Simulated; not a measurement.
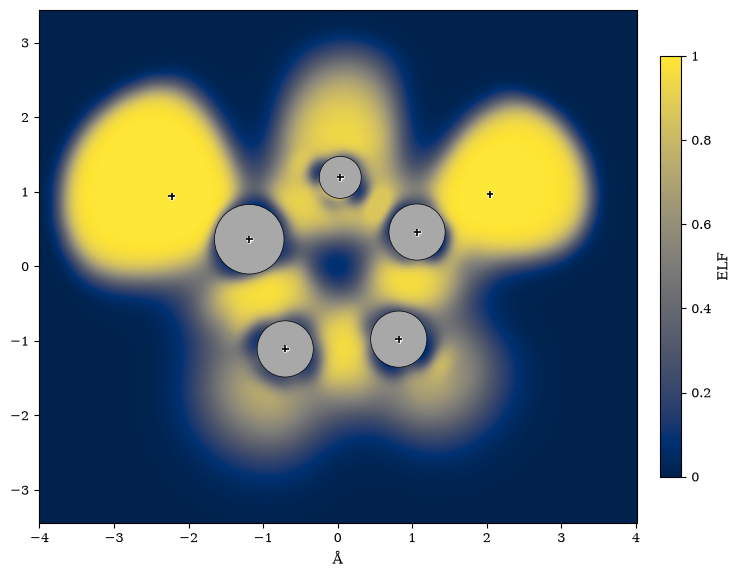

The ELF on a plane through atoms (crosses mark nuclei in the plane; grey discs cover the cores).

Theory: isolated molecule in a Gaussian basis; Kohn-Sham density functional theory, functional PBE0.

Candidates:
A. CH₃GeO (SMILES [CH3][Ge-]=[O]) (charge −1)
B. C₃H₆BO (SMILES B1CCC=[O+]1) (charge +1)
C. C₃H₇F₂Ga (SMILES CC[CH2][Ga]([F])[F])

Which candidate gave the map?

Candidate B: C₃H₆BO on the plane of atoms C1, B4 and O5, which holds C, B, O and H. C–O (1.26 Å): the ELF peaks at about 0.85 between the atoms; a polar covalent bond. C–C (1.46 Å): the ELF peaks at about 0.95 between the atoms (a covalent bond).

Time and hardware: 3 timed runs behind this took 7.2 to 28 s of wall time each, on 2 threads of Intel Xeon at 2.5 GHz (Skylake/Cascade Lake). Shared hosts; development build.
